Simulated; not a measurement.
# Na on W(110): change of the work function, part 2 of 3

Wanted: Δφ(θ) for Na/W(110), starting from the hollow site.

Plane-wave DFT, PBE, built-in PAW.

So far, work function, upper face (eV): step 2 (the clean slab) 4.84.

### Step 3. The covered slab, k-mesh 4×4×1, coverage 0.111 ML

System of this step: NaW36 (Na/W(110)). The cell holds 37 atoms: 36 W and 1 Na. Its edges and angles: a = 8.210 Å, b = 8.210 Å, c = 27.716 Å, α = 90.0°, β = 90.0°, γ = 70.5°. Vacuum lies along c.

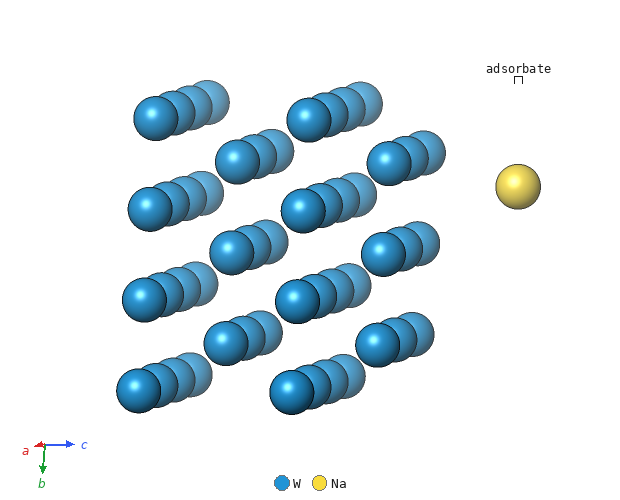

The cell of this step (tungsten blue, sodium yellow). Some periodic images of atoms are drawn too.

The clean slab as it ended is repeated in the plane and the adsorbate is set on one face; the cell's size fixes the coverage, and the k-mesh shrinks with it to keep the sampling density about even. Adsorbate and upper layers relax, since the dipole depends on the height.

The input, input.yaml:

```yaml
crystal:
  lattice:
    - [6.7033722855, -4.74, 0.0]
    - [6.7033722855, 4.74, 0.0]
    - [0.0, 0.0, 27.716396889]
  atoms:
    - { symbol: W, position: [0.0, 0.0, 0.3247175322] }
    - { symbol: W, position: [0.1666666667, 0.1666666667, 0.4053361436] }
    - { symbol: W, position: [0.0, 0.0, 0.4873213769] }
    - { symbol: W, position: [0.1666666667, 0.1666666667, 0.5664142292] }
    - { symbol: W, position: [0.0, 0.3333333333, 0.3247175322] }
    - { symbol: W, position: [0.1666666667, 0.5, 0.4053361436] }
    - { symbol: W, position: [0.0, 0.3333333333, 0.4873213769] }
    - { symbol: W, position: [0.1666666667, 0.5, 0.5664142292] }
    - { symbol: W, position: [0.0, 0.6666666667, 0.3247175322] }
    - { symbol: W, position: [0.1666666667, 0.8333333333, 0.4053361436] }
    - { symbol: W, position: [0.0, 0.6666666667, 0.4873213769] }
    - { symbol: W, position: [0.1666666667, 0.8333333333, 0.5664142292] }
    - { symbol: W, position: [0.3333333333, 0.0, 0.3247175322] }
    - { symbol: W, position: [0.5, 0.1666666667, 0.4053361436] }
    - { symbol: W, position: [0.3333333333, 0.0, 0.4873213769] }
    - { symbol: W, position: [0.5, 0.1666666667, 0.5664142292] }
    - { symbol: W, position: [0.3333333333, 0.3333333333, 0.3247175322] }
    - { symbol: W, position: [0.5, 0.5, 0.4053361436] }
    - { symbol: W, position: [0.3333333333, 0.3333333333, 0.4873213769] }
    - { symbol: W, position: [0.5, 0.5, 0.5664142292] }
    - { symbol: W, position: [0.3333333333, 0.6666666667, 0.3247175322] }
    - { symbol: W, position: [0.5, 0.8333333333, 0.4053361436] }
    - { symbol: W, position: [0.3333333333, 0.6666666667, 0.4873213769] }
    - { symbol: W, position: [0.5, 0.8333333333, 0.5664142292] }
    - { symbol: W, position: [0.6666666667, 0.0, 0.3247175322] }
    - { symbol: W, position: [0.8333333333, 0.1666666667, 0.4053361436] }
    - { symbol: W, position: [0.6666666667, 0.0, 0.4873213769] }
    - { symbol: W, position: [0.8333333333, 0.1666666667, 0.5664142292] }
    - { symbol: W, position: [0.6666666667, 0.3333333333, 0.3247175322] }
    - { symbol: W, position: [0.8333333333, 0.5, 0.4053361436] }
    - { symbol: W, position: [0.6666666667, 0.3333333333, 0.4873213769] }
    - { symbol: W, position: [0.8333333333, 0.5, 0.5664142292] }
    - { symbol: W, position: [0.6666666667, 0.6666666667, 0.3247175322] }
    - { symbol: W, position: [0.8333333333, 0.8333333333, 0.4053361436] }
    - { symbol: W, position: [0.6666666667, 0.6666666667, 0.4873213769] }
    - { symbol: W, position: [0.8333333333, 0.8333333333, 0.5664142292] }
    - { symbol: Na, position: [0.28, 0.28, 0.6752824678] }
kpoints:
  mp_grid: { grid: [4, 4, 1] }
hamiltonian:
  xc: pbe
scf:
  occupations: { method: fermi_dirac, width: 0.1 }
  convergence: { dr2_threshold: 1.0e-08 }
efield:
  axis: 3
  dipole_correction: true
  ramp_position: 0.97
  ramp_width: 0.06
relax:
  f_tol: 0.02
  max_steps: 60
  constraints:
    - { sites: [0, 1, 4, 5, 8, 9, 12, 13, 16, 17, 20, 21, 24, 25, 28, 29, 32, 33] }
output:
  write_potential: true
  write_density: true
  volumetric_format: npy
```

Started as:

```
$ dft run input.yaml --threads 4 --pin off --max-ram 16384MiB --backend cpu --events-out ev --progress --plain --runs-dir out
```

Numbers of over 12 decimals in the logs are rounded to 6 here.

Output:

```text
[...]
Crystal: 37 atoms, lattice volume = 1761.321 Å³
Basis set: ecut = 420 eV, 34485 PW (Γ), exchange–correlation on 120×120×384 points (8 copies of the dense FFT grid, shifted against one another)
Bands: 308, of which v1, the nominal top of the filled ones, is band 257 counted from 1 (256 counted from 0)
Symmetry: 2 space group operations
[...]
k-points: 7 of 16 (time reversal used)
[...]
SCF iter   1: F=—  HF=-375316.260086 eV  |F-HF|=—  |Δ(HF+E_count)|=         —  Δρ=9.05e-3  dr2=2.29e1  ethr=1.77e-3  p=0.993 e·Å  D=1.02e-1 V/Å  ΔV_dip=-2.83 eV  dr2_dipole=4.42e0  V_vac-E_F(+/−)=2.33/5.16 eV  ⟨swp⟩=10.7  Hψ=11304  notcnv=0
[...]
SCF iter  11: F=-375315.482725 eV  HF=-375315.482725 eV  |F-HF|=1.86e-9  |Δ(HF+E_count)|=   7.80e-9  Δρ=1.24e-7  dr2=5.02e-10  ethr=1.95e-12  p=0.811 e·Å  D=8.33e-2 V/Å  ΔV_dip=-2.31 eV  dr2_dipole=2.01e-11  V_vac-E_F(+/−)=2.58/4.89 eV  ⟨swp⟩=10.4  Hψ=13762  notcnv=0
SCF 1 converged in 11 iterations: F = -375315.482725 eV  dr2 = 5.02e-10
[...]
relax step   1: F+E_penalty+E_count = -375315.48272544 eV  Δ(F+E_penalty+E_count) = +0.000e0 eV  max|allowed force component| = 5.345e-1 eV/Å  Δτ_max = 0.0000 Å  (11 SCF iters, accepted)
[...]
SCF iter   9: F=-375315.501801 eV  HF=-375315.501801 eV  |F-HF|=4.60e-9  |Δ(HF+E_count)|=   1.72e-8  Δρ=2.40e-7  dr2=2.00e-9  ethr=1.95e-12  p=0.764 e·Å  D=7.85e-2 V/Å  ΔV_dip=-2.18 eV  dr2_dipole=4.66e-11  V_vac-E_F(+/−)=2.71/4.89 eV  ⟨swp⟩=11.3  Hψ=15345  notcnv=0
SCF 2 converged in 9 iterations: F = -375315.501801 eV  dr2 = 2.00e-9
[...]
relax step   2: F+E_penalty+E_count = -375315.50180100 eV  Δ(F+E_penalty+E_count) = -1.908e-2 eV  max|allowed force component| = 3.887e-1 eV/Å  Δτ_max = 0.1016 Å  (9 SCF iters, accepted)
SCF iter   1: F=—  HF=-375315.567343 eV  |F-HF|=—  |Δ(HF+E_count)|=         —  Δρ=1.37e-3  dr2=1.52e-1  ethr=3.10e-4  p=0.764 e·Å  D=7.85e-2 V/Å  ΔV_dip=-2.18 eV  dr2_dipole=3.73e-2  V_vac-E_F(+/−)=2.72/4.90 eV  ⟨swp⟩=5.0  Hψ=4535  notcnv=0
[...]
SCF iter   9: F=-375315.569346 eV  HF=-375315.569346 eV  |F-HF|=7.28e-9  |Δ(HF+E_count)|=   3.27e-8  Δρ=3.55e-7  dr2=5.82e-9  ethr=1.95e-12  p=0.698 e·Å  D=7.17e-2 V/Å  ΔV_dip=-1.99 eV  dr2_dipole=2.41e-11  V_vac-E_F(+/−)=2.90/4.89 eV  ⟨swp⟩=11.3  Hψ=15693  notcnv=0
SCF 3 converged in 9 iterations: F = -375315.569346 eV  dr2 = 5.82e-9
relax step   3: F+E_penalty+E_count = -375315.56934649 eV  Δ(F+E_penalty+E_count) = -6.755e-2 eV  max|allowed force component| = 7.169e-2 eV/Å  Δτ_max = 0.1653 Å  (9 SCF iters, accepted)
[...]
relax step   4: F+E_penalty+E_count = -375315.57333405 eV  Δ(F+E_penalty+E_count) = -3.988e-3 eV  max|allowed force component| = 5.429e-2 eV/Å  Δτ_max = 0.0549 Å  (8 SCF iters, accepted)
[...]
relax step   5: F+E_penalty+E_count = -375315.58112799 eV  Δ(F+E_penalty+E_count) = -7.794e-3 eV  max|allowed force component| = 3.836e-2 eV/Å  Δτ_max = 0.1691 Å  (9 SCF iters, accepted)
[...]
relax step   6: F+E_penalty+E_count = -375315.58741884 eV  Δ(F+E_penalty+E_count) = -6.291e-3 eV  max|allowed force component| = 2.606e-2 eV/Å  Δτ_max = 0.1953 Å  (8 SCF iters, accepted)
[...]
relax step   7: F+E_penalty+E_count = -375315.59027576 eV  Δ(F+E_penalty+E_count) = -2.857e-3 eV  max|allowed force component| = 2.105e-2 eV/Å  Δτ_max = 0.1940 Å  (8 SCF iters, accepted)
SCF iter   1: F=—  HF=-375315.587709 eV  |F-HF|=—  |Δ(HF+E_count)|=         —  Δρ=1.70e-4  dr2=1.54e-3  ethr=2.91e-6  p=0.686 e·Å  D=7.05e-2 V/Å  ΔV_dip=-1.95 eV  dr2_dipole=1.05e-5  V_vac-E_F(+/−)=2.94/4.89 eV  ⟨swp⟩=4.1  Hψ=4684  notcnv=0
[...]
SCF iter   8: F=-375315.590534 eV  HF=-375315.590534 eV  |F-HF|=6.98e-10  |Δ(HF+E_count)|=   1.29e-8  Δρ=1.28e-7  dr2=9.84e-10  ethr=1.95e-12  p=0.686 e·Å  D=7.05e-2 V/Å  ΔV_dip=-1.95 eV  dr2_dipole=1.85e-10  V_vac-E_F(+/−)=2.94/4.89 eV  ⟨swp⟩=11.1  Hψ=14635  notcnv=0
SCF 8 converged in 8 iterations: F = -375315.590534 eV  dr2 = 9.84e-10
relax step   8: F+E_penalty+E_count = -375315.59053393 eV  Δ(F+E_penalty+E_count) = -2.582e-4 eV  max|allowed force component| = 7.010e-3 eV/Å  Δτ_max = 0.0661 Å  (8 SCF iters, accepted)
NSCF: frozen V_eff on 7 k-points
[...]
SCF converged after 8 iterations
Free energy (F): -375315.590534 eV
[...]
Internal energy: -375314.686212 eV  (E = F + TS)
E sigma→0 (E₀):  -375315.138373 eV
Entropy (-TS):   -0.904322 eV (-24.441 meV/atom)
Fermi energy:    4.842518 eV
Dipole field:    D = 0.070481 V/Å  (p = 0.686042 e·Å, saw-weighted, corrected)
Work function:   Φ+ = 2.9353 eV   Φ− = 4.8888 eV
[...]
--- Forces (eV/Å), atoms counted from 1 ---
  atom   1  W     -0.00241008     0.00000000     0.37685816
  atom   2  W     -0.01880200     0.00000000    -0.37430550
  atom   3  W     -0.00701014     0.00000000    -0.00332822
  atom   4  W      0.00185206     0.00000000     0.00222416
  atom   5  W     -0.00015200    -0.00580023     0.36352434
  atom   6  W      0.00087642     0.00750839    -0.36282375
  atom   7  W     -0.00251002    -0.00279442     0.00472910
  atom   8  W     -0.00023861     0.00266502    -0.00455609
  atom   9  W     -0.00023671    -0.01581183     0.37156261
  atom  10  W      0.01530085     0.00080416    -0.36397619
  atom  11  W     -0.00326095     0.00293749     0.00003442
  atom  12  W      0.00460749     0.00036329    -0.00322552
  atom  13  W     -0.00015200     0.00580023     0.36352434
  atom  14  W      0.00087642    -0.00750839    -0.36282375
  atom  15  W     -0.00251002     0.00279442     0.00472910
  atom  16  W     -0.00023861    -0.00266502    -0.00455609
  atom  17  W     -0.00013695     0.00000000     0.33708429
  atom  18  W      0.01976293     0.00000000    -0.37266256
  atom  19  W      0.00335018     0.00000000     0.00209049
  atom  20  W      0.00266966     0.00000000    -0.00391520
  atom  21  W      0.00012011    -0.00542438     0.36377562
  atom  22  W     -0.01352726    -0.00237263    -0.36372135
  atom  23  W     -0.00160785     0.00221062     0.00224430
  atom  24  W      0.00086641    -0.00359694    -0.00047590
  atom  25  W     -0.00023671     0.01581183     0.37156261
  atom  26  W      0.01530085    -0.00080416    -0.36397619
  atom  27  W     -0.00326095    -0.00293749     0.00003442
  atom  28  W      0.00460749    -0.00036329    -0.00322552
  atom  29  W      0.00012011     0.00542438     0.36377562
  atom  30  W     -0.01352726     0.00237263    -0.36372135
  atom  31  W     -0.00160785    -0.00221062     0.00224430
  atom  32  W      0.00086641     0.00359694    -0.00047590
  atom  33  W      0.00235780     0.00000000     0.37699969
  atom  34  W      0.00177891     0.00000000    -0.35723740
  atom  35  W     -0.00587689     0.00000000    -0.00438221
  atom  36  W      0.00194869     0.00000000     0.00096701
  atom  37  Na     0.00003861     0.00000000     0.00542777
  max |Σ_I F_I| component: 3.68e-6 eV/Å
--- Band table (eV; the first three rows and the last of 7) ---
  k-point 0: bands = [... 253 lower, 4.5731, 4.5781, 4.6539, 4.6569, 5.2107, 5.3643, 5.3732, 5.6576, ... 47 higher]
  k-point 1: bands = [... 253 lower, 4.8207, 4.8412, 4.8706, 4.8914, 4.9166, 5.0126, 5.1270, 5.1811, ... 47 higher]
  k-point 2: bands = [... 253 lower, 4.8086, 4.8557, 4.8784, 4.8839, 4.8937, 5.0597, 5.1005, 5.1103, ... 47 higher]
  k-point 6: bands = [... 253 lower, 4.3829, 4.4046, 4.6289, 4.6509, 4.6778, 4.6779, 4.8245, 4.8316, ... 47 higher]
--- Relaxed structure (8 steps of the walk, 8 accepted, 0 SCFs on fresh bases) ---
  F+E_penalty+E_count = -375315.59053393 eV   max|allowed force component| = 7.010e-3 eV/Å
  atoms:
    - { symbol: W, position: [0.0, 0.0, 0.324718] }
    - { symbol: W, position: [0.1666666667, 0.1666666667, 0.405336] }
    - { symbol: W, position: [0.000228927, 0.000228927, 0.487297] }
    - { symbol: W, position: [0.166777, 0.166777, 0.566998] }
    - { symbol: W, position: [0.0, 0.3333333333, 0.324718] }
    - { symbol: W, position: [0.166667, 0.5, 0.405336] }
    - { symbol: W, position: [-0.000373266, 0.333372, 0.487240] }
    - { symbol: W, position: [0.166464, 0.500188, 0.566100] }
    - { symbol: W, position: [0.0, 0.6666666667, 0.324718] }
    - { symbol: W, position: [0.166667, 0.8333333333, 0.405336] }
    - { symbol: W, position: [-0.000462796, 0.667185, 0.486934] }
    - { symbol: W, position: [0.166997, 0.833016, 0.566787] }
    - { symbol: W, position: [0.3333333333, 0.0, 0.324718] }
    - { symbol: W, position: [0.5, 0.166667, 0.405336] }
    - { symbol: W, position: [0.333372, -0.000373266, 0.487240] }
    - { symbol: W, position: [0.500188, 0.166464, 0.566100] }
    - { symbol: W, position: [0.3333333333, 0.3333333333, 0.324718] }
    - { symbol: W, position: [0.5, 0.5, 0.405336] }
    - { symbol: W, position: [0.333325, 0.333325, 0.487050] }
    - { symbol: W, position: [0.499832, 0.499832, 0.567031] }
    - { symbol: W, position: [0.333333, 0.6666666667, 0.324718] }
    - { symbol: W, position: [0.500000, 0.833333, 0.405336] }
    - { symbol: W, position: [0.333364, 0.667014, 0.487251] }
    - { symbol: W, position: [0.499560, 0.833628, 0.566773] }
    - { symbol: W, position: [0.6666666667, 0.0, 0.324718] }
    - { symbol: W, position: [0.8333333333, 0.166667, 0.405336] }
    - { symbol: W, position: [0.667185, -0.000462796, 0.486934] }
    - { symbol: W, position: [0.833016, 0.166997, 0.566787] }
    - { symbol: W, position: [0.6666666667, 0.333333, 0.324718] }
    - { symbol: W, position: [0.833333, 0.500000, 0.405336] }
    - { symbol: W, position: [0.667014, 0.333364, 0.487251] }
    - { symbol: W, position: [0.833628, 0.499560, 0.566773] }
    - { symbol: W, position: [0.6666666667, 0.6666666667, 0.324718] }
    - { symbol: W, position: [0.8333333333, 0.8333333333, 0.405336] }
    - { symbol: W, position: [0.666501, 0.666501, 0.487301] }
    - { symbol: W, position: [0.833308, 0.833308, 0.566166] }
    - { symbol: Na, position: [0.333063, 0.333063, 0.664752] }
```

Run time: 26 min. Hardware: 4 threads of Arm Neoverse V1, shared host; peak memory 9.8 GiB; 1.8 h of CPU time.

Relaxation path:

```csv
step,energy less that of the first step (eV),largest force component (eV/Å)
1,0.0000,0.5345
2,-0.0191,0.3887
3,-0.0866,0.0717
4,-0.0906,0.0543
5,-0.0984,0.0384
6,-0.1047,0.0261
7,-0.1076,0.0210
8,-0.1078,0.0070
```

The run keeps the 2 symmetry operations that it works with, so distortions that break them were not tested.

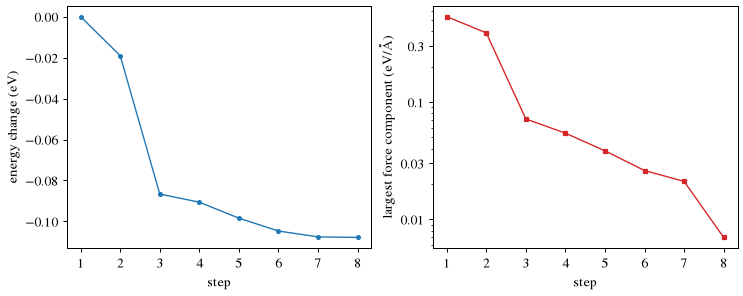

Energy and largest force along the relaxation.

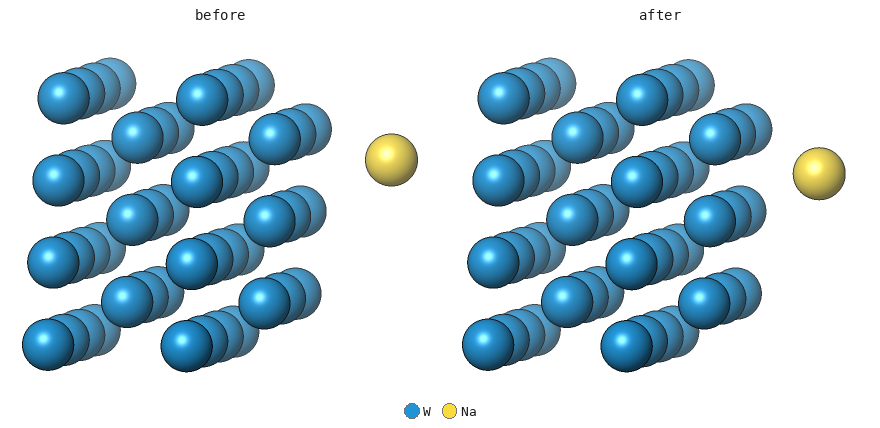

Before and after, at one scale.

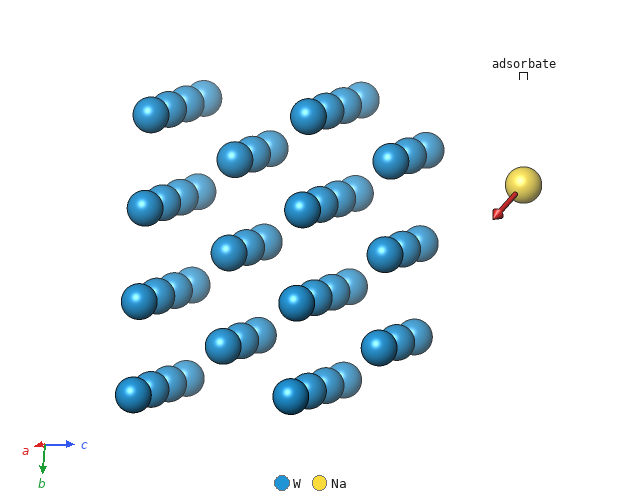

Displacements in the relaxation, exaggerated; the longest in the cell stands for 0.77 Å. Some periodic images of atoms are drawn too.

The atoms that moved most (Å):

```csv
atom,dx,dy,dz,length
Na37,0.711,0.000,-0.292,0.769
W20,-0.002,0.000,0.017,0.017
W4,0.001,0.000,0.016,0.016
W11,0.000,0.005,-0.011,0.012
W27,0.000,-0.005,-0.011,0.012
W28,0.000,0.003,0.010,0.011
W12,0.000,-0.003,0.010,0.011
W24,-0.001,0.003,0.010,0.011
```

Final coordinates:

```xyz
37
Lattice="6.7034 -4.7400 0.0000 6.7034 4.7400 0.0000 0.0000 0.0000 27.7164" Properties=species:S:1:pos:R:3
W     0.0000    0.0000    9.0000
W     2.2345    0.0000   11.2345
W     0.0031    0.0000   13.5061
W     2.2359    0.0000   15.7151
W     2.2345    1.5800    9.0000
W     4.4689    1.5800   11.2345
W     2.2322    1.5820   13.5045
W     4.4688    1.5819   15.6902
W     4.4689    3.1600    9.0000
W     6.7034    3.1600   11.2345
W     4.4693    3.1647   13.4961
W     6.7035    3.1569   15.7093
W     2.2345   -1.5800    9.0000
W     4.4689   -1.5800   11.2345
W     2.2322   -1.5820   13.5045
W     4.4688   -1.5819   15.6902
W     4.4689    0.0000    9.0000
W     6.7034    0.0000   11.2345
W     4.4688    0.0000   13.4993
W     6.7011    0.0000   15.7161
W     6.7034    1.5800    9.0000
W     8.9378    1.5800   11.2345
W     6.7059    1.5815   13.5049
W     8.9369    1.5835   15.7089
W     4.4689   -3.1600    9.0000
W     6.7034   -3.1600   11.2345
W     4.4693   -3.1647   13.4961
W     6.7035   -3.1569   15.7093
W     6.7034   -1.5800    9.0000
W     8.9378   -1.5800   11.2345
W     6.7059   -1.5815   13.5049
W     8.9369   -1.5835   15.7089
W     8.9378    0.0000    9.0000
W    11.1723    0.0000   11.2345
W     8.9356    0.0000   13.5062
W    11.1720    0.0000   15.6921
Na    4.4653    0.0000   18.4245
```

Numbers from this step:

* energy at zero smearing: -375315.1384 eV
* work function, upper face: 2.935 eV
* work function, lower face: 4.889 eV
* dipole along the normal: 0.6860 e·Å
* step between the vacuum levels: -1.953 eV

Running mean over 2.234 Å of the planar mean; the ramp of the sawtooth is left out. Electron's electrostatic potential energy less the Fermi level against z:

```csv
z (Å),electron's electrostatic potential energy less the Fermi level (eV)
4,4.89
6,4.74
8,-5.75
10,-12.6
12,-12.5
14,-12.9
16,-11.5
18,2.57
20,2.87
22,2.93
24,2.94
```

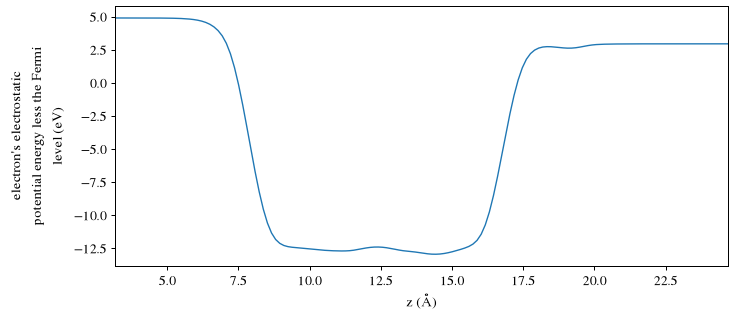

Electron's electrostatic potential energy less the Fermi level, plotted against z.

The relaxation took 8 steps and lowered the energy by 0.11 eV; the largest force on the free atoms ends at 0.0070 eV/Å.

The covered face has 2.94 eV, -1.91 eV against the clean one; the bare back face has moved by -0.01 eV, a measure of how thin the slab is.

[end of part 2 of 3]

[Logs are printed without paths, hosts, clocks, repeated set-up lines and the standing remarks that a program may print on its own settings, such as how far it seeks lower states.]

[Hosts, paths, dates, database ids (printed as entryN), source tags and the programs' standing remarks are cut or masked in the printed files.]

[Maps of the electrostatic potential energy from the program leave out the sawtooth potential of an applied field or a dipole correction, so their vacuum need not be flat; planar profiles and work functions include it.]
